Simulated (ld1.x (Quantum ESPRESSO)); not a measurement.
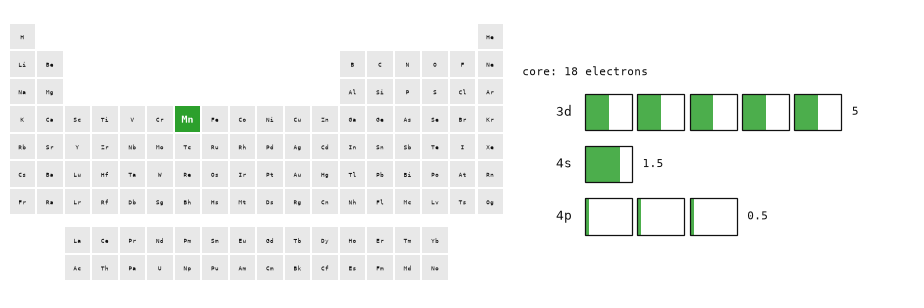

Figure 1. Left, the place of manganese in the periodic table; right, the valence shells of the reference configuration: a box for each of the 2l + 1 orbitals, shaded by the share of the shell that is filled, with the electron count at the right.

**Pseudopotential generation: Mn (part 1 of 2)**

Manganese (Mn, Z = 25), core [Ar], reference valence 3d5 4s1.5 4p0.5, valence charge 7. Computed at this level: TM potential, PBE, scalar-relativistic, made with ld1.x (Quantum ESPRESSO) 7.5.

**Input**
```
 &input
   title='Mn', zed=25., rel=1, dft='PBE', iswitch=3,
   config='[Ar] 3d5 4s1.5 4p0.5',
   nld=3, rlderiv=3.65, eminld=-3.0, emaxld=5.0, deld=0.02
 /
 &inputp
   pseudotype=2, tm=.true., lloc=0,
   nlcc=.true., rcore=1.20,
   file_pseudopw='Mn.UPF', file_wfcaegen='ae.wfc', file_wfcncgen='nc.wfc', file_beta='beta', file_chi='chi'
 /
3
4P  2  1   0.50   0.00  3.34  3.34  0.0
3D  3  2   5.00   0.00  1.20  1.20  0.0
4S  1  0   1.50   0.00  2.20  2.20  0.0
 &test
   configts(1)='3d5 4s1.5 4p0.5'
 /
```

**Input of the test run**
```
 &input
   title='Mn', zed=25., rel=1, dft='PBE', iswitch=2,
   config='[Ar] 3d5 4s1.5 4p0.5'
 /
 &test
   file_pseudo='Mn.UPF', nconf=8,
   configts(1)='3d5 4s1.5 4p0.5',
   configts(2)='3d5 4s2 4p0',
   configts(3)='3d5 4s1 4p0',
   configts(4)='3d5 4s0 4p0',
   configts(5)='3d6 4s1 4p0',
   configts(6)='3d5 4s1.5 4p0',
   configts(7)='3d5 4s1 4p1',
   configts(8)='3d4 4s0 4p0'
 /
```

Command:
```bash
ld1.x < Mn.in > Mn.out
```

**The program's output**
```
     Program LD1 v.7.5
     --------------------------- All-electron run ----------------------------

     Mn
     scalar relativistic calculation

     atomic number is 25.00
     dft =PBE   lsd =0 sic =0 latt =0  beta=0.20 tr2=1.0E-14
     Exchange-correlation= PBE
                           (   1   4   3   4   0   0   0)
     mesh =1187 r(mesh) = 100.09544 a.u. xmin = -7.00 dx = 0.01250
     1 Ry =  13.60569312 eV, c = 137.03599908

     n l     nl                  e(Ry)          e(Ha)          e(eV)
     1 0     1S 1( 2.00)      -472.6258      -236.3129     -6430.4020
     2 0     2S 1( 2.00)       -54.7385       -27.3693      -744.7558
     2 1     2P 1( 6.00)       -46.3776       -23.1888      -630.9991
     3 0     3S 1( 2.00)        -6.3743        -3.1871       -86.7261
     3 1     3P 1( 6.00)        -4.0749        -2.0375       -55.4424
     3 2     3D 1( 5.00)        -0.5577        -0.2788        -7.5874
     4 0     4S 1( 1.50)        -0.4139        -0.2070        -5.6315
     4 1     4P 1( 0.50)        -0.1302        -0.0651        -1.7716

     final scf error:  4.3E-15 reached in  27 iterations

     Etot =   -2316.454680 Ry,   -1158.227340 Ha,  -31516.971508 eV

     Ekin =    2342.020502 Ry,    1171.010251 Ha,   31864.812244 eV
     Encl =   -5528.285436 Ry,   -2764.142718 Ha,  -75216.155139 eV
     Eh   =     973.604001 Ry,     486.802000 Ha,   13246.557261 eV
     Exc  =    -103.793747 Ry,     -51.896874 Ha,   -1412.185874 eV

     normalization and overlap integrals

     s(1S/1S) =  1.000000  <r> =   0.0609  <r2> =    0.0050  r(max) =   0.0400
     s(2S/2S) =  1.000000  <r> =   0.2794  <r2> =    0.0922  r(max) =   0.2331
     s(2P/2P) =  1.000000  <r> =   0.2471  <r2> =    0.0751  r(max) =   0.1885
     s(3S/3S) =  1.000000  <r> =   0.8516  <r2> =    0.8372  r(max) =   0.7361
     s(3P/3P) =  1.000000  <r> =   0.9042  <r2> =    0.9647  r(max) =   0.7547
     s(3D/3D) =  1.000000  <r> =   1.2138  <r2> =    1.9856  r(max) =   0.7642
     s(4S/4S) =  1.000000  <r> =   3.0507  <r2> =   10.8070  r(max) =   2.4747
     s(4P/4P) =  1.000000  <r> =   4.4028  <r2> =   23.2315  r(max) =   3.3405

     ------------------------ End of All-electron run ------------------------

     --------------------- Generating NC pseudopotential ---------------------

      Generating local pot.: lloc=0, matching radius rcloc =   2.2000

      Computing core charge for nlcc:

       r > 1.21 : true rho core
       r < 1.21 : rho core = a sin(br)/r    a=   7.20  b=   2.15

      Integrated core pseudo-charge :   5.64

      Wfc   4P  rcut= 3.341  Using Troullier-Martins method

      Wfc   3D  rcut= 1.199  Using Troullier-Martins method

     ------------------- End of pseudopotential generation -------------------

     --------------------------- All-electron run ----------------------------

     Mn
     scalar relativistic calculation

     atomic number is 25.00
     dft =PBE   lsd =0 sic =0 latt =0  beta=0.20 tr2=1.0E-14
     Exchange-correlation= PBE
                           (   1   4   3   4   0   0   0)
     mesh =1187 r(mesh) = 100.09544 a.u. xmin = -7.00 dx = 0.01250
     1 Ry =  13.60569312 eV, c = 137.03599908

     n l     nl                  e(Ry)          e(Ha)          e(eV)
     1 0     1S 1( 2.00)      -472.6258      -236.3129     -6430.4020
     2 0     2S 1( 2.00)       -54.7385       -27.3693      -744.7558
     2 1     2P 1( 6.00)       -46.3776       -23.1888      -630.9991
     3 0     3S 1( 2.00)        -6.3743        -3.1871       -86.7261
     3 1     3P 1( 6.00)        -4.0749        -2.0375       -55.4424
     3 2     3D 1( 5.00)        -0.5577        -0.2788        -7.5874
     4 0     4S 1( 1.50)        -0.4139        -0.2070        -5.6315
     4 1     4P 1( 0.50)        -0.1302        -0.0651        -1.7716

     final scf error:  4.3E-15 reached in  27 iterations

     Etot =   -2316.454680 Ry,   -1158.227340 Ha,  -31516.971508 eV

     Ekin =    2342.020502 Ry,    1171.010251 Ha,   31864.812244 eV
     Encl =   -5528.285436 Ry,   -2764.142718 Ha,  -75216.155139 eV
     Eh   =     973.604001 Ry,     486.802000 Ha,   13246.557261 eV
     Exc  =    -103.793747 Ry,     -51.896874 Ha,   -1412.185874 eV

     normalization and overlap integrals

     s(1S/1S) =  1.000000  <r> =   0.0609  <r2> =    0.0050  r(max) =   0.0400
     s(2S/2S) =  1.000000  <r> =   0.2794  <r2> =    0.0922  r(max) =   0.2331
     s(2P/2P) =  1.000000  <r> =   0.2471  <r2> =    0.0751  r(max) =   0.1885
     s(3S/3S) =  1.000000  <r> =   0.8516  <r2> =    0.8372  r(max) =   0.7361
     s(3P/3P) =  1.000000  <r> =   0.9042  <r2> =    0.9647  r(max) =   0.7547
     s(3D/3D) =  1.000000  <r> =   1.2138  <r2> =    1.9856  r(max) =   0.7642
     s(4S/4S) =  1.000000  <r> =   3.0507  <r2> =   10.8070  r(max) =   2.4747
     s(4P/4P) =  1.000000  <r> =   4.4028  <r2> =   23.2315  r(max) =   3.3405

     ------------------------ End of All-electron run ------------------------

     Computing logarithmic derivative in   3.66891
     Computing logarithmic derivative in   3.66891
     Computing the partial wave expansion
       no projector for channel:   0
     R is outside the sphere for l=    1 j= 0.00
     R is outside the sphere for l=    2 j= 0.00

     ---------------------- Testing the pseudopotential ----------------------

     Mn
     scalar relativistic calculation

     atomic number is 25.00   valence charge is  7.00
     dft =PBE   lsd =0 sic =0 latt =0  beta=0.20 tr2=1.0E-14
     mesh =1187 r(mesh) = 100.09544 xmin = -7.00 dx = 0.01250

     n l     nl             e AE (Ry)        e PS (Ry)    De AE-PS (Ry)
     3 2     3D   1( 5.00)       -0.55766       -0.55766        0.00000
     1 0     4S   1( 1.50)       -0.41391       -0.41391        0.00000
     2 1     4P   1( 0.50)       -0.13021       -0.13021        0.00000

     eps = 4.8E-15  iter = 15

     Etot =   -2316.454680 Ry,   -1158.227340 Ha,  -31516.971508 eV
     Etotps =   -37.054892 Ry,     -18.527446 Ha,    -504.157490 eV

     Ekin =      55.550713 Ry,      27.775356 Ha,     755.805952 eV
     Encl =     -40.240497 Ry,     -20.120249 Ha,    -547.499860 eV
     Ehrt =      27.198627 Ry,      13.599313 Ha,     370.056171 eV
     Ecxc =     -16.161356 Ry,      -8.080678 Ha,    -219.886446 eV
     (Ecc =      -7.296571 Ry,      -3.648285 Ha,     -99.274903 eV)
     Epseu=     -63.402379 Ry,     -31.701189 Ha,    -862.633306 eV

     ---------------------- End of pseudopotential test ----------------------
```

**Output of the test run (extracts)**
```
     ---------------------- Testing the pseudopotential ----------------------

     Mn
     scalar relativistic calculation

     atomic number is 25.00   valence charge is  7.00
     dft =PBE   lsd =0 sic =0 latt =0  beta=0.20 tr2=1.0E-14
     mesh =1187 r(mesh) = 100.09544 xmin = -7.00 dx = 0.01250

     n l     nl             e AE (Ry)        e PS (Ry)    De AE-PS (Ry)
     3 2     3D   1( 5.00)       -0.55766       -0.55766        0.00000
     1 0     4S   1( 1.50)       -0.41391       -0.41391        0.00000
     2 1     4P   1( 0.50)       -0.13021       -0.13021        0.00000

     eps = 7.4E-15  iter = 12

     Etot =   -2316.454680 Ry,   -1158.227340 Ha,  -31516.971508 eV
     Etotps =   -37.054893 Ry,     -18.527447 Ha,    -504.157506 eV

     Ekin =      55.550708 Ry,      27.775354 Ha,     755.805891 eV
     Encl =     -40.240498 Ry,     -20.120249 Ha,    -547.499868 eV
     Ehrt =      27.198627 Ry,      13.599314 Ha,     370.056177 eV
     Ecxc =     -16.161356 Ry,      -8.080678 Ha,    -219.886447 eV
     (Ecc =      -7.296571 Ry,      -3.648285 Ha,     -99.274903 eV)
     Epseu=     -63.402375 Ry,     -31.701188 Ha,    -862.633258 eV

     ---------------------- End of pseudopotential test ----------------------

     ---------------------- Testing the pseudopotential ----------------------

     Mn
     scalar relativistic calculation

     atomic number is 25.00   valence charge is  7.00
     dft =PBE   lsd =0 sic =0 latt =0  beta=0.20 tr2=1.0E-14
     mesh =1187 r(mesh) = 100.09544 xmin = -7.00 dx = 0.01250

     n l     nl             e AE (Ry)        e PS (Ry)    De AE-PS (Ry)
     3 2     3D   1( 5.00)       -0.49765       -0.49836        0.00071
     1 0     4S   1( 2.00)       -0.37535       -0.37520       -0.00015
     2 1     4P   1( 0.00)       -0.10072       -0.10068       -0.00005

     eps = 2.7E-15  iter = 10

     Etot =   -2316.594182 Ry,   -1158.297091 Ha,  -31518.869530 eV
     Etotps =   -37.194382 Ry,     -18.597191 Ha,    -506.055348 eV
     dEtot_ae =      -0.139502 Ry
     dEtot_ps =      -0.139489 Ry,   Delta E=      -0.000013 Ry

     Ekin =      55.261005 Ry,      27.630503 Ha,     751.864276 eV
     Encl =     -40.727239 Ry,     -20.363619 Ha,    -554.122312 eV
     Ehrt =      27.587807 Ry,      13.793904 Ha,     375.351243 eV
     Ecxc =     -16.210280 Ry,      -8.105140 Ha,    -220.552094 eV
     (Ecc =      -7.296571 Ry,      -3.648285 Ha,     -99.274903 eV)
     Epseu=     -63.105676 Ry,     -31.552838 Ha,    -858.596462 eV

     ---------------------- End of pseudopotential test ----------------------

     ---------------------- Testing the pseudopotential ----------------------

     Mn
     scalar relativistic calculation

     atomic number is 25.00   valence charge is  7.00
     dft =PBE   lsd =0 sic =0 latt =0  beta=0.20 tr2=1.0E-14
     mesh =1187 r(mesh) = 100.09544 xmin = -7.00 dx = 0.01250

     n l     nl             e AE (Ry)        e PS (Ry)    De AE-PS (Ry)
     3 2     3D   1( 5.00)       -1.09569       -1.09139       -0.00431
     1 0     4S   1( 1.00)       -0.87298       -0.87404        0.00106
     2 1     4P   1( 0.00)       -0.52869       -0.52959        0.00090

     eps = 8.1E-15  iter = 11

     Etot =   -2315.975618 Ry,   -1157.987809 Ha,  -31510.453542 eV
     Etotps =   -36.575440 Ry,     -18.287720 Ha,    -497.634217 eV
     dEtot_ae =       0.479062 Ry
     dEtot_ps =       0.479453 Ry,   Delta E=      -0.000391 Ry

     Ekin =      55.949734 Ry,      27.974867 Ha,     761.234917 eV
     Encl =     -36.268623 Ry,     -18.134312 Ha,    -493.459760 eV
     Ehrt =      23.764961 Ry,      11.882481 Ha,     323.338768 eV
     Ecxc =     -15.871021 Ry,      -7.935511 Ha,    -215.936244 eV
     (Ecc =      -7.296571 Ry,      -3.648285 Ha,     -99.274903 eV)
     Epseu=     -64.150491 Ry,     -32.075246 Ha,    -872.811898 eV

     ---------------------- End of pseudopotential test ----------------------

     ---------------------- Testing the pseudopotential ----------------------

     Mn
     scalar relativistic calculation

     atomic number is 25.00   valence charge is  7.00
     dft =PBE   lsd =0 sic =0 latt =0  beta=0.20 tr2=1.0E-14
     mesh =1187 r(mesh) = 100.09544 xmin = -7.00 dx = 0.01250

     n l     nl             e AE (Ry)        e PS (Ry)    De AE-PS (Ry)
     3 2     3D   1( 5.00)       -1.78734       -1.77988       -0.00746  !
     1 0     4S   1( 0.00)       -1.42860       -1.43326        0.00465
     2 1     4P   1( 0.00)       -1.02115       -1.02572        0.00457

     eps = 6.4E-16  iter =  7

     Etot =   -2314.829120 Ry,   -1157.414560 Ha,  -31494.854637 eV
     Etotps =   -35.426286 Ry,     -17.713143 Ha,    -481.999179 eV
     dEtot_ae =       1.625560 Ry
     dEtot_ps =       1.628607 Ry,   Delta E=      -0.003047 Ry

     Ekin =      56.787989 Ry,      28.393994 Ha,     772.639947 eV
     Encl =     -31.120350 Ry,     -15.560175 Ha,    -423.413929 eV
     Ehrt =      19.947734 Ry,       9.973867 Ha,     271.402747 eV
     Ecxc =     -15.512119 Ry,      -7.756060 Ha,    -211.053136 eV
     (Ecc =      -7.296571 Ry,      -3.648285 Ha,     -99.274903 eV)
     Epseu=     -65.529540 Ry,     -32.764770 Ha,    -891.574809 eV

     ---------------------- End of pseudopotential test ----------------------

     ---------------------- Testing the pseudopotential ----------------------

     Mn
     scalar relativistic calculation

     atomic number is 25.00   valence charge is  7.00
     dft =PBE   lsd =0 sic =0 latt =0  beta=0.20 tr2=1.0E-14
     mesh =1187 r(mesh) = 100.09544 xmin = -7.00 dx = 0.01250

     n l     nl             e AE (Ry)        e PS (Ry)    De AE-PS (Ry)
     3 2     3D   1( 6.00)       -0.24795       -0.22759       -0.02036  !
     1 0     4S   1( 1.00)       -0.30376       -0.31308        0.00932  !
     2 1     4P   1( 0.00)       -0.06814       -0.07306        0.00492

     eps = 8.0E-15  iter = 14

     Etot =   -2316.620480 Ry,   -1158.310240 Ha,  -31519.227335 eV
     Etotps =   -37.202633 Ry,     -18.601316 Ha,    -506.167608 eV
     dEtot_ae =      -0.165800 Ry
     dEtot_ps =      -0.147740 Ry,   Delta E=      -0.018060 Ry

     Ekin =      59.249105 Ry,      29.624553 Ha,     806.125144 eV
     Encl =     -41.201314 Ry,     -20.600657 Ha,    -560.572440 eV
     Ehrt =      29.198584 Ry,      14.599292 Ha,     397.266979 eV
     Ecxc =     -16.657589 Ry,      -8.328795 Ha,    -226.638048 eV
     (Ecc =      -7.296571 Ry,      -3.648285 Ha,     -99.274903 eV)
     Epseu=     -67.791419 Ry,     -33.895709 Ha,    -922.349243 eV

     ---------------------- End of pseudopotential test ----------------------
```

(Continued in part 2.) Outcome of the run: generated.

Cost: the calculation behind this took 1.5 s (wall time) on one thread (processor not recorded).
